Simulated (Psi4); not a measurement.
## Geometry relaxation, with input and output: NH (charge −1) (part 1 of 3)

System: NH (imidogen), charge −1, multiplicity 2.
Method: wB97X-D/def2-SVPD, UKS (Psi4 1.11).

The geometry was optimised with wB97X-D/def2-SVPD.

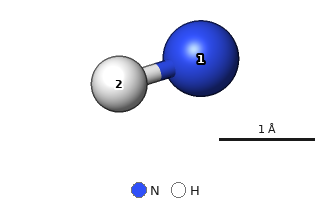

The structure as given in the input (ball-and-stick view, seen at a tilt; atoms are numbered from 1 in the order of the input).

Input file (input.dat)
```
memory 1600 MB

molecule {
  -1 2
  N
  H 1 r2

  r2 = 1.041918
  units angstrom
  symmetry c1
}

set globals {
  reference    uks
  geom_maxiter 50
}

e, wfn = opt("wb97x-d/def2-SVPD", return_wfn=True)
print_variables()
```

Launch command:
```bash
psi4 input.dat output.dat -n 1
```

What the program printed
```
Psi4 1.11 release

gradient() will perform analytic gradient computation.

   => Loading Basis Set <=

    Name: DEF2-SVPD
    Role: ORBITAL
    Keyword: BASIS

   => WB97X-D: Empirical Dispersion <=

    Chai and Head-Gordon Dispersion Correction

        s6 =       1.000000

         ---------------------------------------------------------
                                   SCF
                              UKS Reference
                        1 Threads,   1525 MiB Core
         ---------------------------------------------------------

  ==> Geometry <==

    Molecular point group: c1
    Full point group: C_inf_v

    Geometry (in Angstrom), charge = -1, multiplicity = 2:

       Center              X                  Y                   Z               Mass
    ------------   -----------------  -----------------  -----------------  -----------------
         N            0.000000000000     0.000000000000    -0.069953907449    14.003074004430
         H            0.000000000000     0.000000000000     0.971964092551     1.007825032230

  Running in c1 symmetry.

  Rotational constants: A = ************  B =     16.51686  C =     16.51686 [cm^-1]
  Rotational constants: A = ************  B = 495163.12637  C = 495163.12637 [MHz]
  Nuclear repulsion =    3.555213053896756

  Charge       = -1
  Multiplicity = 2
  Electrons    = 9
  Nalpha       = 5
  Nbeta        = 4

  ==> Algorithm <==

  SCF Algorithm Type is DF.
  DIIS enabled.
  MOM disabled.
  Fractional occupation disabled.
  Guess Type is SAD.
  Energy threshold   = 1.00e-08
  Density threshold  = 1.00e-08
  Integral threshold = 1.00e-12

  ==> Primary Basis <==

  Basis Set: DEF2-SVPD
    Blend: DEF2-SVPD
    Number of shells: 12
    Number of basis functions: 28
    Number of Cartesian functions: 30
    Spherical Harmonics?: true
    Max angular momentum: 2

  ==> DFT Potential <==

   => LibXC <=

    Version 7.1.2

   => Composite Functional: WB97X-D <=

    wB97X-D Hyb-GGA Exchange-Correlation Functional

    Deriv               =              1
    GGA                 =           TRUE
    Meta                =          FALSE

    Exchange Hybrid     =           TRUE
    MP2 Hybrid          =          FALSE

   => Exchange-Correlation Functionals <=

    1.0000   wB97X-D range-separated functional

   => Exact (HF) Exchange <=

    0.7780            HF,LR [omega = 0.2000]
    0.2220               HF

   => LibXC Density Thresholds  <==

    XC_HYB_GGA_XC_WB97X_D:  1.00E-14

   => Molecular Quadrature <=

    Radial Scheme          =       TREUTLER
    Pruning Scheme         =           NONE
    Nuclear Scheme         =       TREUTLER

    Blocking Scheme        =         OCTREE
    BS radius alpha        =              1
    Pruning alpha          =              1
    Radial Points          =             75
    Spherical Points       =            302
    Total Points           =          44067
    Total Blocks           =            391
    Max Points             =            256
    Max Functions          =             28
    Weights Tolerance      =       1.00E-15

   => Loading Basis Set <=

    Name: (DEF2-SVPD AUX)
    Role: JKFIT
    Keyword: DF_BASIS_SCF

  ==> Integral Setup <==

  DFHelper Memory: AOs need 0.002 GiB; user supplied 1.082 GiB.
  SCF_SUBTYPE=INCORE selected. In-core MEM_DF algorithm will be used.
  Using in-core AOs.

  ==> MemDFJK: Density-Fitted J/K Matrices <==

    J tasked:                   Yes
    K tasked:                   Yes
    wK tasked:                  Yes
    Omega:                2.000E-01
    Memory [MiB]:              1107
    Algorithm:                 Core
    Schwarz Cutoff:           1E-12
    Mask sparsity (%):       0.0000
    Fitting Condition:        1E-10

   => Auxiliary Basis Set <=

  Basis Set: (DEF2-SVPD AUX)
    Blend: DEF2-UNIVERSAL-JKFIT
    Number of shells: 31
    Number of basis functions: 95
    Number of Cartesian functions: 113
    Spherical Harmonics?: true
    Max angular momentum: 4

  Cached 100.0% of DFT collocation blocks in 0.036 [GiB].

  Minimum eigenvalue in the overlap matrix is 6.8946752015E-03.
  Reciprocal condition number of the overlap matrix is 1.7570305789E-03.
    Using symmetric orthogonalization.

  ==> Pre-Iterations <==

  SCF Guess: Superposition of Atomic Densities via on-the-fly atomic UHF (no occupation information).

   -------------------------
    Irrep   Nso     Nmo
   -------------------------
     A         28      28
   -------------------------
    Total      28      28
   -------------------------

  ==> Iterations <==

                           Total Energy        Delta E     RMS |[F,P]|

   @DF-UKS iter SAD:   -54.51540551106959   -5.45154e+01   0.00000e+00
   @DF-UKS iter   1:   -54.95463253176570   -4.39227e-01   2.08489e-02 DIIS/ADIIS
   @DF-UKS iter   2:   -54.90914185766332    4.54907e-02   2.43463e-02 DIIS/ADIIS
   @DF-UKS iter   3:   -55.15197875785268   -2.42837e-01   6.43340e-04 DIIS/ADIIS
   @DF-UKS iter   4:   -55.15242197218117   -4.43214e-04   3.44167e-04 DIIS/ADIIS
   @DF-UKS iter   5:   -55.15250615366408   -8.41815e-05   5.92296e-05 DIIS
   @DF-UKS iter   6:   -55.15251305485020   -6.90119e-06   1.99308e-05 DIIS
   @DF-UKS iter   7:   -55.15251379817853   -7.43328e-07   5.12532e-06 DIIS
   @DF-UKS iter   8:   -55.15251384105278   -4.28742e-08   1.24901e-06 DIIS
   @DF-UKS iter   9:   -55.15251384469737   -3.64459e-09   2.62027e-07 DIIS
   @DF-UKS iter  10:   -55.15251384484908   -1.51708e-10   3.56865e-08 DIIS
   @DF-UKS iter  11:   -55.15251384485136   -2.28084e-12   9.94148e-09 DIIS
  Energy and wave function converged.

  ==> Post-Iterations <==

   Electrons on quadrature grid:
      Nalpha   =    5.0000000055 ; deviation = 5.527e-09
      Nbeta    =    4.0000000014 ; deviation = 1.442e-09
      Ntotal   =    9.0000000070 ; deviation = 6.969e-09

   @Spin Contamination Metric:   5.198176500E-03
   @S^2 Expected:                7.500000000E-01
   @S^2 Observed:                7.551981765E-01
   @S   Expected:                5.000000000E-01
   @S   Observed:                5.000000000E-01

    Orbital Energies [Eh]
    ---------------------

    Alpha Occupied:

       1A    -14.103581     2A     -0.522926     3A     -0.117886
       4A     -0.039733     5A      0.010848

    Alpha Virtual:

       6A      0.357546     7A      0.484358     8A      0.495265
       9A      0.499227    10A      0.614687    11A      0.721394
      12A      0.736437    13A      0.738568    14A      0.755429
      15A      0.767110    16A      1.247963    17A      1.319095
      18A      1.352956    19A      1.412737    20A      1.652433
      21A      2.045796    22A      2.061301    23A      2.473849
      24A      2.757418    25A      2.759087    26A      2.938446
      27A      2.977913    28A      3.710515

    Beta Occupied:

       1A    -14.088359     2A     -0.464192     3A     -0.091959
       4A      0.035801

    Beta Virtual:

       5A      0.300804     6A      0.362021     7A      0.489156
       8A      0.505056     9A      0.527569    10A      0.615570
      11A      0.732308    12A      0.741835    13A      0.743510
      14A      0.768383    15A      0.768768    16A      1.255487
      17A      1.368259    18A      1.389170    19A      1.434043
      20A      1.663088    21A      2.061071    22A      2.062284
      23A      2.495267    24A      2.832464    25A      2.842325
      26A      2.994916    27A      3.005930    28A      3.735717

    Final Occupation by Irrep:
              A
    DOCC [     4 ]
    SOCC [     1 ]
    NA   [     5 ]
    NB   [     4 ]

  @DF-UKS Final Energy:   -55.15251384485136

   => Energetics <=

    Nuclear Repulsion Energy =              3.5552130538967561
    One-Electron Energy =                 -84.6093941778659939
    Two-Electron Energy =                  30.9579676650216271
    DFT Exchange-Correlation Energy =      -5.0562994538070871
    Empirical Dispersion Energy =          -0.0000009320966582
    VV10 Nonlocal Energy =                  0.0000000000000000
    Total Energy =                        -55.1525138448513630

  UHF NO Occupations:
  HONO-2 :    3  A 1.9990116
  HONO-1 :    4  A 1.9989217
  HONO-0 :    5  A 1.0000000
  LUNO+0 :    6  A 0.0010783
  LUNO+1 :    7  A 0.0009884
  LUNO+2 :    8  A 0.0005333
  LUNO+3 :    9  A 0.0000002

Computation Completed

Properties will be evaluated at   0.000000,   0.000000,   0.000000 [a0]

Properties computed using the SCF density matrix

 Multipole Moments:

 ------------------------------------------------------------------------------------
     Multipole            Electronic (a.u.)      Nuclear  (a.u.)        Total (a.u.)
 ------------------------------------------------------------------------------------

 L = 1.  Multiply by 2.5417464519 to convert [e a0] to [Debye]
 Dipole X            :          0.0000000            0.0000000            0.0000000
 Dipole Y            :         -0.0000000            0.0000000           -0.0000000
 Dipole Z            :         -0.6829762            0.9113899            0.2284136
 Magnitude           :                                                    0.2284136

 ------------------------------------------------------------------------------------

	total time  =          0 seconds =       0.00 minutes

         ------------------------------------------------------------
                                   SCF GRAD
         ------------------------------------------------------------

  ==> Geometry <==

    Molecular point group: c1
    Full point group: C_inf_v

    Geometry (in Angstrom), charge = -1, multiplicity = 2:

       Center              X                  Y                   Z               Mass
    ------------   -----------------  -----------------  -----------------  -----------------
         N            0.000000000000     0.000000000000    -0.069953907449    14.003074004430
         H            0.000000000000     0.000000000000     0.971964092551     1.007825032230

  Nuclear repulsion =    3.555213053896756

  ==> Basis Set <==

  Basis Set: DEF2-SVPD
    Blend: DEF2-SVPD
    Number of shells: 12
    Number of basis functions: 28
    Number of Cartesian functions: 30
    Spherical Harmonics?: true
    Max angular momentum: 2

  ==> DFJKGrad: Density-Fitted SCF Gradients <==

    Gradient:                    1
    J tasked:                  Yes
    K tasked:                  Yes
    wK tasked:                 Yes
    Omega:               2.000E-01
    Integrals threads:           1
    Memory [MiB]:             1144
    Schwarz Cutoff:          1E-12
    Fitting Condition:       1E-10

   => Auxiliary Basis Set <=

  Basis Set: (DEF2-SVPD AUX)
    Blend: DEF2-UNIVERSAL-JKFIT
    Number of shells: 31
    Number of basis functions: 95
    Number of Cartesian functions: 113
    Spherical Harmonics?: true
    Max angular momentum: 4

   => Molecular Quadrature <=

    Radial Scheme          =       TREUTLER
    Pruning Scheme         =           NONE
    Nuclear Scheme         =       TREUTLER

    Blocking Scheme        =         OCTREE
    BS radius alpha        =              1
    Pruning alpha          =              1
    Radial Points          =             75
    Spherical Points       =            302
    Total Points           =          44067
    Total Blocks           =            391
    Max Points             =            256
    Max Functions          =             28
    Weights Tolerance      =       1.00E-15

  -Total Gradient:
     Atom            X                  Y                   Z
    ------   -----------------  -----------------  -----------------
       1        0.000000000000     0.000000000000    -0.010003363302
       2       -0.000000000000    -0.000000000000     0.010006854370

	total time  =          1 seconds =       0.02 minutes

    			-----------------------------------------

    			 OPTKING 3.0: for geometry optimizations

    			        with contributions from

    			-----------------------------------------

	                            ===> Fragment 1 <==

	 Z (Atomic Numbers)          Masses                          Geom
	       7.000000            14.003074          0.00000000  0.00000000 -0.13219373
	       1.000000             1.007825          0.00000000  0.00000000  1.83674594

	 - Coordinate -           - BOHR/RAD -       - ANG/DEG -
	 R(1,2)           =         1.968940           1.041918

	        --- Internal Coordinate Step in ANG or DEG, aJ/ANG or AJ/DEG ---
	-------------------------------------------------------------------------------
	           Coordinate      Previous         Force          Change          New
	           ----------      --------        ------          ------        ------
	               R(1,2)       1.04192       -0.08243       -0.01290       1.02902
	-------------------------------------------------------------------------------

	                                 ==> Convergence Check <==

	Measures of convergence in internal coordinates in au.

	Criteria marked as inactive (o), active & met (*), and active & unmet ( ).

	----------------------------------------------------------------------------------------------~
	   Step    Total Energy     Delta E     Max Force     RMS Force      Max Disp      RMS Disp   ~
	----------------------------------------------------------------------------------------------~
	  Convergence Criteria     1.00e-06 *    3.00e-04 *             o    1.20e-03 *             o~
	----------------------------------------------------------------------------------------------~
	     1     -55.15251384   -5.52e+01      1.00e-02      1.00e-02 o    2.44e-02      2.44e-02 o  ~
	----------------------------------------------------------------------------------------------

Next Geometry in Ang
	Fragment 1 (Ang)

	    N   0.0000000000   0.0000000000  -0.0635037972
	    H   0.0000000000   0.0000000000   0.9655139823

    Structure for next step:
    Molecular point group: c1
    Full point group: C_inf_v

    Geometry (in Angstrom), charge = -1, multiplicity = 2:

    N
    H             1          r2

    r2        =    1.0290177796

gradient() will perform analytic gradient computation.

  ==> Geometry <==

    Molecular point group: c1
    Full point group: C_inf_v

    Geometry (in Angstrom), charge = -1, multiplicity = 2:

       Center              X                  Y                   Z               Mass
    ------------   -----------------  -----------------  -----------------  -----------------
         N            0.000000000000     0.000000000000    -0.069087792431    14.003074004430
         H            0.000000000000     0.000000000000     0.959929987126     1.007825032230

  Running in c1 symmetry.

  Rotational constants: A = ************  B =     16.93359  C =     16.93359 [cm^-1]
  Rotational constants: A = ************  B = 507656.11378  C = 507656.11378 [MHz]
  Nuclear repulsion =    3.599782771764128

  Charge       = -1
  Multiplicity = 2
  Electrons    = 9
  Nalpha       = 5
  Nbeta        = 4

  ==> Algorithm <==

  SCF Algorithm Type is DF.
  DIIS enabled.
  MOM disabled.
  Fractional occupation disabled.
  Guess Type is READ.
  Energy threshold   = 1.00e-08
  Density threshold  = 1.00e-08
  Integral threshold = 1.00e-12

   => Molecular Quadrature <=

    Radial Scheme          =       TREUTLER
    Pruning Scheme         =           NONE
    Nuclear Scheme         =       TREUTLER

    Blocking Scheme        =         OCTREE
    BS radius alpha        =              1
    Pruning alpha          =              1
    Radial Points          =             75
    Spherical Points       =            302
    Total Points           =          44071
    Total Blocks           =            392
    Max Points             =            256
    Max Functions          =             28
    Weights Tolerance      =       1.00E-15

   => Loading Basis Set <=

    Name: DEF2-SVPD
    Role: ORBITAL
    Keyword: BASIS

  Reading orbitals from file scr/output.default.29830.180.npy, no projection.

   => Auxiliary Basis Set <=

  Basis Set: (DEF2-SVPD AUX)
    Blend: DEF2-UNIVERSAL-JKFIT
    Number of shells: 31
    Number of basis functions: 95
    Number of Cartesian functions: 113
    Spherical Harmonics?: true
    Max angular momentum: 4

  Cached 100.0% of DFT collocation blocks in 0.036 [GiB].

  Minimum eigenvalue in the overlap matrix is 6.6109369946E-03.
  Reciprocal condition number of the overlap matrix is 1.6810517491E-03.
    Using symmetric orthogonalization.

  ==> Pre-Iterations <==

  SCF Guess: Orbitals guess was supplied from a previous computation.

   -------------------------------------------------------
    Irrep   Nso     Nmo     Nalpha   Nbeta   Ndocc  Nsocc
   -------------------------------------------------------
     A         28      28       5       4       4       1
   -------------------------------------------------------
    Total      28      28       5       4       4       1
   -------------------------------------------------------

  ==> Iterations <==

                           Total Energy        Delta E     RMS |[F,P]|
```

Cost: the Psi4 run behind this (2 atoms in its input) took 3.9 s (wall time) on one thread of AMD EPYC 9R45 (Zen 5). The host was shared with other jobs.
